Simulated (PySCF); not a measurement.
**Run report: C$_{5}$H$_{2}$F$_{4}$O, excited-state calculation**

C$_{5}$H$_{2}$F$_{4}$O, SMILES Fc1coc(C(F)(F)F)c1, computed with TDA PBE0/def2-SVPD, vertical, gas phase, core orbitals frozen in the response (PySCF 2.14.0).

The geometry comes from this level: GFN2-xTB. It belongs to a series of runs on one base structure; here: PBE0/def2-SVPD; 6 states, TDA; damp 0.2.

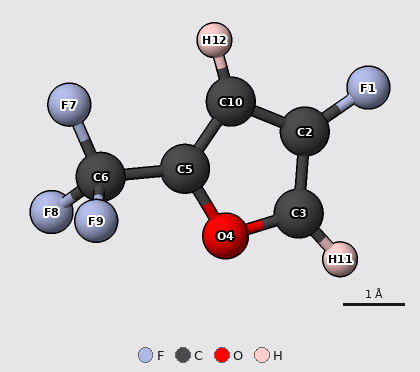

Fig. 1: The input geometry (ball-and-stick view, seen at a tilt; atoms are numbered from 1 in the order of the input). Bond lengths as drawn: C–C 1.37 to 1.49 Å, C–F 1.33 to 1.34 Å, C–H 1.07 Å and C–O 1.34 Å.

Summary

```csv
quantity,value
outcome,converged
total energy,−665.165920 hartree
HOMO,−7.60 eV
LUMO,−1.07 eV
dipole moment,1.64 D
mean polarisability,61.77 a.u.
lowest singlet excitation,6.26 eV
hardware,"1 CPU thread, shared host"
wall time,34 s
peak memory,0.86 GiB
```

Settings chosen away from the usual ones: PBE0/def2-SVPD; 6 states, TDA; damp 0.2.

Input file
```
{"job": {"kind": "uv", "xc": "PBE0", "basis": "def2-SVPD", "nstates": 6, "ntriplets": 2, "tda": true, "scf": {"damp": 0.2}}, "charge": 0, "multiplicity": 1}
F      2.978529     0.774341    -0.261424
C      1.773630     0.239244    -0.102016
C      1.496915    -1.057845     0.222520
O      0.171312    -1.223580     0.293927
C     -0.400068    -0.038413     0.016795
C     -1.891561     0.057388     0.027635
F     -2.290874     1.299245    -0.268059
F     -2.466635    -0.762305    -0.863694
F     -2.418715    -0.249774     1.221337
C      0.541218     0.918128    -0.239615
H      2.125770    -1.903345     0.414487
H      0.381677     1.946229    -0.487921
```

The first line tells a small driver script what to run in PySCF; the rest is the geometry in Å.

Launch command:
```bash
OMP_NUM_THREADS=1 python <driver script> task.json out
```

Output
```
damping 0.20 in the first 6 cycles
final grid: 124408 points
cycle   1  E = -665.0067732575  dE =  2.080e+00  |g| = 9.456e-01  |ddm| = 6.909e+00
cycle   2  E = -665.0232891884  dE = -1.652e-02  |g| = 9.194e-01  |ddm| = 1.882e+00
cycle   3  E = -665.0228713110  dE =  4.179e-04  |g| = 8.969e-01  |ddm| = 1.957e+00
cycle   4  E = -664.9953394334  dE =  2.753e-02  |g| = 9.791e-01  |ddm| = 1.991e+00
cycle   5  E = -664.9597268286  dE =  3.561e-02  |g| = 1.028e+00  |ddm| = 2.195e+00
cycle   6  E = -664.5101344710  dE =  4.496e-01  |g| = 1.853e+00  |ddm| = 3.485e+00
cycle   7  E = -663.4436012609  dE =  1.067e+00  |g| = 2.760e+00  |ddm| = 5.621e+00
cycle   8  E = -665.1481103240  dE = -1.705e+00  |g| = 2.590e-01  |ddm| = 4.129e+00
cycle   9  E = -665.1527005582  dE = -4.590e-03  |g| = 2.358e-01  |ddm| = 8.803e-01
cycle  10  E = -665.1657598450  dE = -1.306e-02  |g| = 2.595e-02  |ddm| = 4.818e-01
cycle  11  E = -665.1658776195  dE = -1.178e-04  |g| = 1.362e-02  |ddm| = 6.875e-02
cycle  12  E = -665.1659157175  dE = -3.810e-05  |g| = 3.905e-03  |ddm| = 2.158e-02
cycle  13  E = -665.1659190343  dE = -3.317e-06  |g| = 1.904e-03  |ddm| = 8.081e-03
cycle  14  E = -665.1659198249  dE = -7.906e-07  |g| = 3.402e-04  |ddm| = 4.122e-03
cycle  15  E = -665.1659198451  dE = -2.024e-08  |g| = 1.950e-04  |ddm| = 1.071e-03
cycle  16  E = -665.1659198526  dE = -7.439e-09  |g| = 5.561e-05  |ddm| = 3.753e-04
cycle  17  E = -665.1659198531  dE = -5.930e-10  |g| = 6.218e-06  |ddm| = 8.545e-05
converged SCF energy = -665.1659198531

Static polarisability (au): isotropic 61.774, principal 43.954 63.370 77.997

Singlet excitations
state   eV       nm        f      main configurations
  1   6.2567    198.2   0.22552   H->L 0.81, H-1->L 0.08
  2   7.0274    176.4   0.00673   H->L+1 0.67, H->L+2 0.30
  3   7.0565    175.7   0.13922   H-1->L 0.55, H->L+3 0.28, H->L 0.13
  4   7.1636    173.1   0.00009   H->L+2 0.63, H->L+1 0.30
  5   7.8594    157.8   0.01596   H->L+4 0.88
  6   8.1324    152.5   0.00531   H->L+5 0.80

Triplet excitations (Tamm-Dancoff, eV): 3.8086 5.2244
```

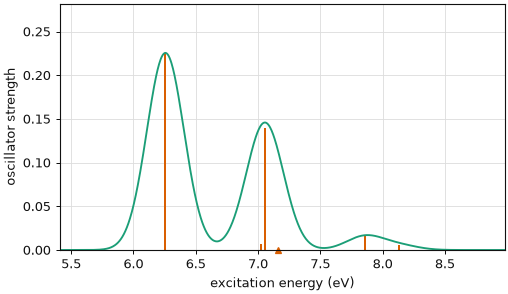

Fig. 2: Computed excitations as sticks (degenerate states added up, dark ones marked on the axis), with a Gaussian envelope of 0.35 eV full width at half maximum, scaled to the tallest. Of the 6 states the lowest lies at 6.26 eV (f = 0.226); the strongest line is at 6.26 eV, or 198 nm (f = 0.226).

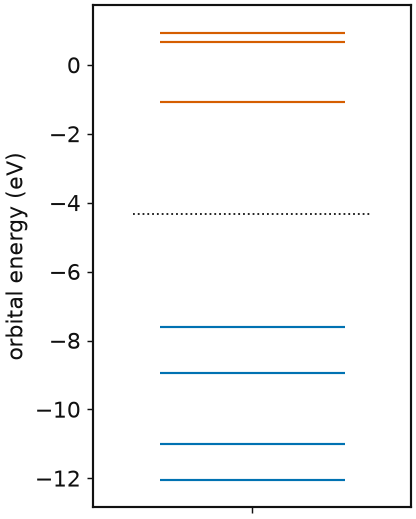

Fig. 3: Orbital energies near the frontier; the dotted line parts filled from empty levels, and levels within 0.02 eV of each other stand side by side. Highest filled −7.60 eV, lowest empty −1.07 eV, 6.53 eV apart.

Hardware used: one thread of Arm Neoverse V2. The machine was shared with other jobs.
